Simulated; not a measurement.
# The self-interstitial C_i (4-fold void) in SiC (F-43m) at charge 0, part 2 of 2

One charge state (0) of a self-interstitial in SiC (F-43m), run in a cell of 54 host atoms with 1 C put in.

Plane-wave PAW DFT, r2SCAN; relaxation and single points of a defect supercell.

So far: The structure; Relaxation, r2SCAN.

## 2. Relaxation, r2SCAN (continued)

Level of this step: plane-wave PAW DFT, r2SCAN; relaxation of all atoms of a defect supercell; PAW set soft_1.

Relaxation path:

```csv
step,energy less that of the first step (eV),largest force component (eV/Å)
1,0.0000,4.4091
2,-2.0136,2.4548
3,-2.4082,2.2561
4,-2.7807,1.1840
5,-2.9160,1.8097
6,-3.3338,2.1509
7,-3.5802,1.5029
8,-4.1417,1.3337
9,-4.4838,1.2865
10,-4.9014,0.8068
11,-5.2915,0.2819
12,-5.3637,0.1233
13,-5.3619,0.0982
14,-5.3662,0.1830
15,-5.3665,0.0574
16,-5.3673,0.0907
17,-5.3674,0.0532
18,-5.3675,0.0129
19,-5.3675,0.0127
```

Relaxation step 13 was tried and not accepted.

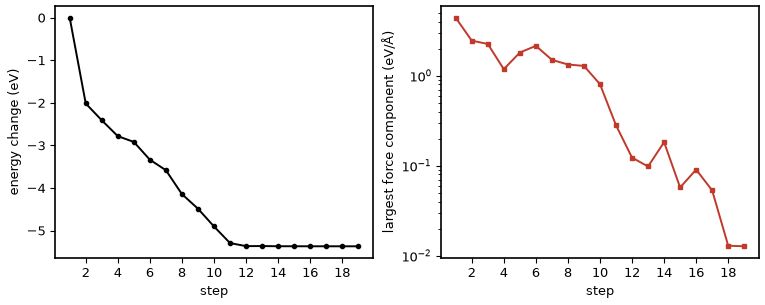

Energy and largest force along the relaxation.

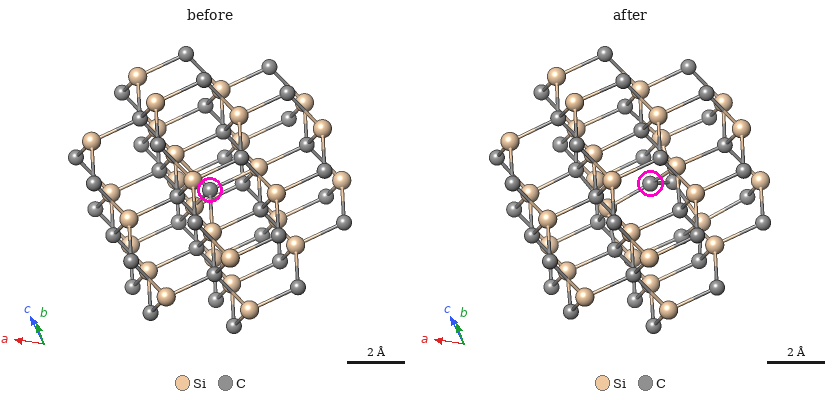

Before and after: the atoms that start within 5 Å of the centre. C55, which moves most, is ringed if it is among them.

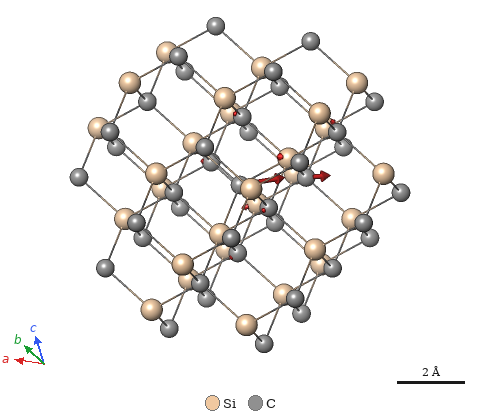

Displacements in the relaxation from the typed sites near the centre, scaled, the mean shift taken out; the longest in the cell stands for 1.46 Å.

The atoms that moved most (Å, from the sites as typed, ahead of the random displacement, the mean shift of all atoms taken out):

```csv
atom,dx,dy,dz,length
C55,0.049,0.070,-1.461,1.464
C16,0.002,-0.053,-0.639,0.642
Si33,-0.079,0.097,0.233,0.264
Si3,0.086,-0.063,0.229,0.253
Si15,-0.095,-0.100,-0.156,0.209
Si17,0.072,0.060,-0.146,0.174
C4,0.055,0.011,0.106,0.120
C34,0.008,0.054,0.106,0.120
```

The largest force component ends at 0.0127 eV/Å, within the tolerance of 0.02 eV/Å. The energy fell by 5.37 eV, counted from the randomly displaced start.

Neighbours of C55 at the end:

```csv
atom,distance (Å)
C16,1.363
Si33,1.759
Si3,1.767
Si17,2.493
Si15,2.638
C34,2.672
C4,2.690
C32,2.748
C2,2.761
```

Among the bonds that opened: C16–Si33 1.89 to 2.60 Å.

Among the atoms that came to bonding distance: C16–C55 1.36 Å (from 2.18).

## 3. Single point

This run also reports how far each state near the gap is spread, and the spin density at the nuclei.

The input, q0_M2.point/input.yaml:

```yaml
crystal:
  checkpoint: "../q0_M2.relax.run"
  host: checkpoint
basis:
  ecutwfc: 500
  xc_grid: 2
hamiltonian:
  xc: r2scan
  pseudopotentials: { kind: paw, paw: { folder: soft_1 } }
kpoints:
  mp_grid: { grid: [2, 2, 2], shift: [0.5, 0.5, 0.5] }
magnetization:
  spin_polarized: true
  initial_magnetization: 2
  spin_locking: { lock_magnetization: hard }
scf:
  occupations: { method: fixed }
  max_iter: 100
output:
  forces: true
  eigenvalues: true
  charged_corrections:
    epsilon: 7.06
    static_epsilon: 10.43
    defect_position: [0.25, 0.916667, 0.25]
  eigenstates: { localisation: true }
  populations: true
  efg: {}
  band_densities: [{ bands: [v1, v1] }, { bands: [c1, c1] }]
  write_density: true
  write_potential: true
  volumetric_format: npy
checkpoint:
  read: "../q0_M2.relax.run"
  write: "../q0_M2.point.run"
  compress: false
  write_wavefunctions: false
  write_every: 100000
```

On the command line:

```console
$ dft run input.yaml --threads 4 --pin off --max-ram 7536MiB --backend cpu --events-out ev --progress --plain --runs-dir out
```

Numbers of over 12 decimals in the logs are rounded to 6 here.

Log:

```text
[...]
crystal.checkpoint: the structure is that of <dir>, a `relax` run, at its step 19: its result, under r2scan at a charge of 0 e; 55 atoms read, 0 with a starting moment; crystal.structure_sha256 for this input is
[...]
Crystal: 55 atoms, lattice volume = 558.142 Å³
Basis set: ecut = 500 eV, 14163 PW (Γ), exchange–correlation on 144×144×144 points (8 copies of the dense FFT grid, shifted against one another)
Bands: 166, of which v1, the nominal top of the filled ones, is band 110 counted from 1 (109 counted from 0)
Symmetry: 1 space group operations
[...]
k-points: 4 of 8 (time reversal used)
[...]
Stability of the state it starts from, as read at its close in the collinear treatment: not read, because the mixer in use, unlike msr1, does not test its closes by its own steps (another_mixer); its run was given moments
Starting moments: Σ|m| = 2 μB on 55 of 55 sites; this step starts from the density that it was given
[...]
SCF iter   1: F=—  HF=-24310.476541 eV  |F-HF|=—  |Δ(HF+E_count)|=         —  Δρ=8.08e-7 (↑8.08e-7 ↓7.95e-7)  dr2=1.05e-8  dr2_τ=5.49e-11  dr2_m=2.32e-11  M=2.000 μB ∫|m|=2.095 μB  β_m=1.20  ethr=1.51e-11  ⟨swp⟩=3.5  Hψ=3109  notcnv=0
[...]
SCF iter   2: F=-24310.476541 eV  HF=-24310.476541 eV  |F-HF|=3.00e-9  |Δ(HF+E_count)|=   2.32e-9  Δρ=6.21e-7 (↑6.18e-7 ↓6.21e-7)  dr2=6.19e-9  dr2_τ=3.12e-11  dr2_m=1.60e-12  M=2.000 μB ∫|m|=2.095 μB  ethr=4.76e-12  ⟨swp⟩=7.0  Hψ=6202  notcnv=0
SCF 1 converged in 2 iterations: F = -24310.476541 eV  dr2 = 6.19e-9
[...]
this state was not tested for a lower state beside it, because the mixer in use, unlike msr1, does not test its closes by its own steps (another_mixer; see scf.mixing.algorithm and scf.lower_state_search)
SCF converged after 2 iterations
Magnetization: 2.0000 μB (111.0000 up, 109.0000 down)
Absolute magnetization: 2.0953 μB (∫|ρ↑−ρ↓|, with the PAW one-centre terms)
[...]
Per-site moments (μB) at R_I (Å): [(0.000715302, 0.775230), (0.018860, 0.760477), (0.016794, 0.728906), [... 52 left out ...]
Free energy (F): -24310.476541 eV
[...]
Internal energy: -24310.476541 eV  (E = F + TS)
E sigma→0 (E₀):  -24310.476541 eV
Fermi energy:    11.302166 (↑ 11.302166, ↓ 9.345697) eV
[...]
--- Forces (eV/Å), atoms counted from 1 ---
  atom   1  Si     0.00013694    -0.00260741     0.00383170
  atom   2  C      0.00524003     0.00400209     0.00283812
  atom   3  Si     0.00156824    -0.00553459     0.00802671
  atom   4  C      0.00076893    -0.00638464     0.00374881
  [... 14 atoms left out ...]
  atom  19  Si    -0.00039913    -0.00270026    -0.00036702
  atom  20  C      0.00096139    -0.00040046    -0.00159903
  atom  21  Si    -0.00048378    -0.00096921     0.00117348
  [... 10 atoms left out ...]
  atom  32  C     -0.00000637     0.00249661     0.00012581
  atom  33  Si    -0.00467397    -0.00218159     0.00653572
  atom  34  C     -0.00092337    -0.00070923    -0.00126743
  [... 20 atoms left out ...]
  atom  55  C     -0.00178323     0.00466302     0.00443773
  max |Σ_I F_I| component: 3.57e-3 eV/Å
--- PAW observables at the nuclei: V_zz in 10²¹ V/m², potentials from the cell's mean, atoms counted from 1 ---
  [... 2 lines on atoms farther from the defect left out ...]
  atom   2  C  V_zz =    -0.823112   η = 0.4278   by run symmetry: allowed
            electrostatic potential = -418.866441 V   contact ρ = 865.571683 e/Å³   contact ρ_s (e/Å³): all electrons +0.177786, valence +0.188975
  atom   3  Si V_zz =    +2.587086   η = 0.1624   by run symmetry: allowed
[...]
atom   4  C  V_zz =    -1.118025   η = 0.3351   by run symmetry: allowed
[...]
atom  19  Si V_zz =    +0.276893   η = 0.6246   by run symmetry: allowed
[...]
atom  20  C  V_zz =    +0.074653   η = 0.0623   by run symmetry: allowed
[...]
atom  21  Si V_zz =    +0.334175   η = 0.5315   by run symmetry: allowed
[...]
atom  32  C  V_zz =    -0.960932   η = 0.3963   by run symmetry: allowed
[...]
atom  33  Si V_zz =    +2.281104   η = 0.2691   by run symmetry: allowed
[...]
atom  34  C  V_zz =    -1.183553   η = 0.3571   by run symmetry: allowed
[...]
atom  55  C  V_zz =    +2.588927   η = 0.2563   by run symmetry: allowed
[...]
--- Band table (eV; the first three rows and the last of 8) ---
[...]
[... further k-points left out ...]
--- Löwdin populations: 55 sites ---
  site symbol       q [e]    m [muB]
     0     Si      2.9417     0.0033
     1      C      4.9768     0.0271
     2     Si      2.8952     0.0082
     3      C      4.9796     0.0366
  [... 14 atoms left out ...]
    18     Si      2.9352     0.0015
    19      C      4.9676    -0.0005
    20     Si      2.9319     0.0033
  [... 10 atoms left out ...]
    31      C      4.9788     0.0324
    32     Si      2.9036     0.0189
    33      C      4.9787     0.0348
  [... 20 atoms left out ...]
    54      C      4.5506     0.7136
  spilling = 0.010463 (of n_electrons = 220.000000)
--- Band densities, each state counted as filled ---
  window                                       electrons  max residual (eV)  cut levels
  bands: [v1, v1]                    1.000000 + 1.000000             1.0e-5           0
  bands: [c1, c1]                    1.000000 + 1.000000             1.9e-5           0
```

Wall time 63 s (4 threads of Arm Neoverse V1, shared host); peak memory 2.7 GiB.

States next to the filling edge at the first k-point, on the run's own zero (eigenstates.tsv). The participation number counts the atoms that a state is spread over, of 55; bands count from 0.

```csv
spin,band,energy (eV),occupation,participation,largest share on,share
down,103,8.646,1.00,38.3,C2,0.04
down,104,8.778,1.00,41.2,C38,0.04
down,105,8.812,1.00,42.6,C46,0.04
down,106,8.880,1.00,30.3,C52,0.08
down,107,9.329,1.00,40.2,C18,0.04
down,108,9.346,1.00,40.9,C54,0.03
down,109,12.088,0.00,41.9,C55,0.07
down,110,12.275,0.00,28.7,C16,0.13
down,111,12.328,0.00,30.2,C55,0.13
down,112,12.627,0.00,16.8,C16,0.21
down,113,12.647,0.00,24.5,C55,0.16
up,105,8.730,1.00,41.9,C26,0.04
up,106,8.809,1.00,42.4,C24,0.04
up,107,9.292,1.00,39.1,C20,0.04
up,108,9.313,1.00,40.0,C22,0.04
up,109,10.791,1.00,4.8,C55,0.43
up,110,10.870,1.00,4.9,C16,0.42
up,111,12.117,0.00,48.5,Si15,0.04
up,112,12.399,0.00,49.5,Si29,0.03
up,113,12.469,0.00,48.8,Si45,0.03
up,114,12.944,0.00,51.0,Si47,0.03
up,115,13.216,0.00,47.3,Si13,0.04
```

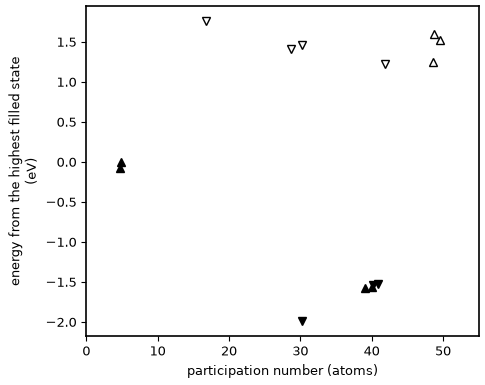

States next to the filling edge at the first k-point: energy against spread. Filled marks are occupied, open marks empty; triangles up and down are the spins.

Under r2SCAN at the first k-point of a 2×2×2 shifted mesh, the highest filled state is spin up, spread over 5 of 55 atoms, and the lowest empty one, 1.22 eV above it, is spin down, spread over 42 of 55 atoms.

Löwdin populations of the atoms near the centre, and their excess over far atoms of the same element, which can also hold differences between inequivalent host sites (the log counts sites from 0):

```csv
atom,distance from the centre (Å),electrons,excess
C55,1.46,4.551,-0.422
Si3,1.86,2.895,-0.047
Si33,1.87,2.904,-0.038
Si19,1.93,2.935,-0.007
Si21,1.94,2.932,-0.010
C32,2.22,4.979,0.006
C2,2.22,4.977,0.004
C20,2.22,4.968,-0.005
```

The largest moments in the atoms' spheres: C16 0.25, C55 0.24, C10 0.03, C52 0.03, C4 0.03, C34 0.03 μB.

Isotropic hyperfine couplings from the contact spin densities (Fermi contact term with core polarisation, no dipolar part), the largest:

```csv
atom,isotope,distance from the centre (Å),contact spin density (e/Å³),A (MHz)
Si33,29Si,1.87,0.777,-51.2
Si15,29Si,3.81,0.718,-47.3
Si3,29Si,1.86,0.682,-44.9
C16,13C,2.81,0.519,43.2
C55,13C,1.46,0.504,42.0
Si17,29Si,3.78,0.594,-39.1
C10,13C,4.83,0.190,15.8
C32,13C,2.22,0.187,15.6
C2,13C,2.22,0.178,14.8
C54,13C,4.81,0.173,14.4
```

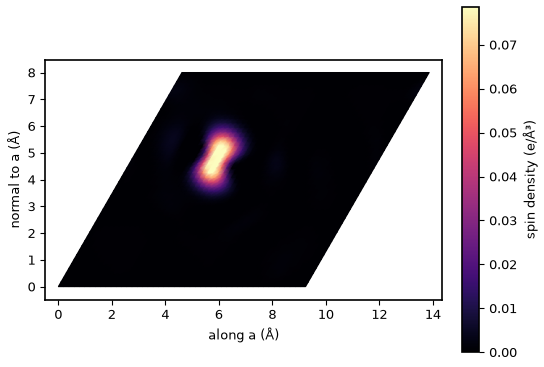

Spin density in the ac plane at fractional y = 0.917, through the centre.

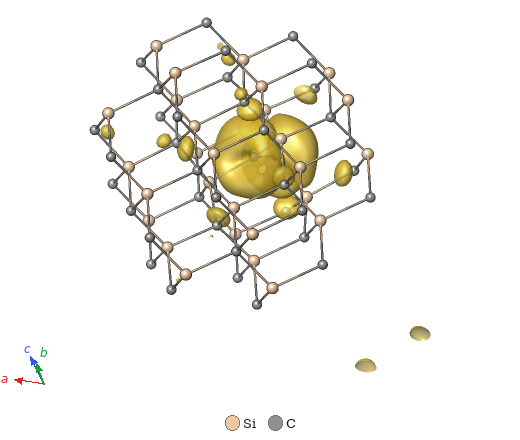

Surface of spin density = 0.022 e/Å³, which holds about 70 % of the integral of its size. Atoms within 5.5 Å of the centre are drawn.

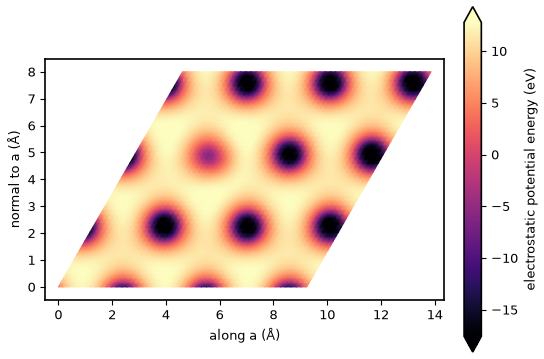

Electrostatic potential energy in the ac plane at fractional y = 0.917, through the centre. With pseudopotentials it is smooth inside the atoms' cores, unlike the true potential.

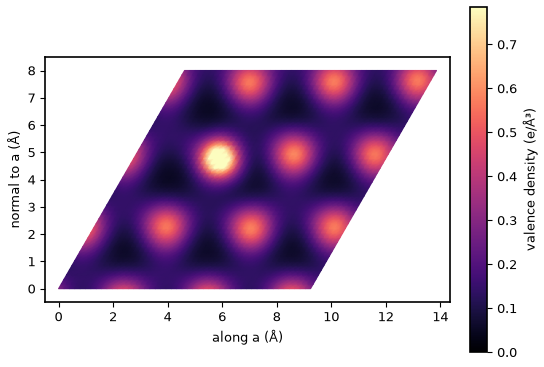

Valence density in the ac plane at fractional y = 0.917, through the centre. It is the smooth field of the valence electrons, not physical close to the nuclei.

## 4. Outcome

| Item | Value |
| --- | --- |
| charge | 0 |
| total moment | 2.00 μB, locked in the input |
| energy over the lowest state of this charge, uncorrected | 0.04 eV |
| energy gained in the first finished relaxation of this state as set up | 5.37 eV, from the start as set up |
| largest displacement from the places given at the start | 1.46 Å |
| neighbours of C55 | C 1.36, Si 1.76, Si 1.77, Si 2.49, Si 2.64, C 2.67, C 2.69 Å |
| highest filled state at the first k-point | spin up, spread over 5 of 55 atoms |
| lowest empty state at the first k-point | 1.22 eV above it, spin down, spread over 42 of 55 atoms |
| largest contact hyperfine coupling | -51 MHz (29Si, Si33) |

In words: At charge 0 the cell relaxes by 5.37 eV from its start (a figure that depends in part on that start) in its first finished relaxation; after the last one (r2SCAN) atoms stand up to 1.46 Å from the places given at the start; at the first k-point the highest filled state is spread over 5 of 55 atoms and the lowest empty one lies 1.22 eV above it. Another run of this charge, with another spin or start, lies 0.04 eV lower under r2SCAN at a 2×2×2 shifted mesh, a margin that sampling or further relaxation can turn. The energy fell by 5.368 eV from the randomly displaced start; against the sites as typed, C55 ends farthest off, by 1.46 Å, once the mean shift is taken out. C55 ends 1.46 Å from where it was put, so the defect's name tells the start alone. Keep in mind: r2SCAN makes the gap too small and tends to spread out bound carriers.

[Logs are printed without paths, hosts, clocks, repeated set-up lines and the standing remarks that a program may print on its own settings, such as how far it seeks lower states.]

[Hosts, paths, dates, database ids (printed as entryN), source tags and the programs' standing remarks are cut or masked in the printed files.]

[A defect's name tells the site on which it was built; relaxed atoms can leave that site.]

[For some hosts the program warned that the k-mesh of the response run may be too coarse for force constants and the static dielectric constant; such warnings are not shown here.]
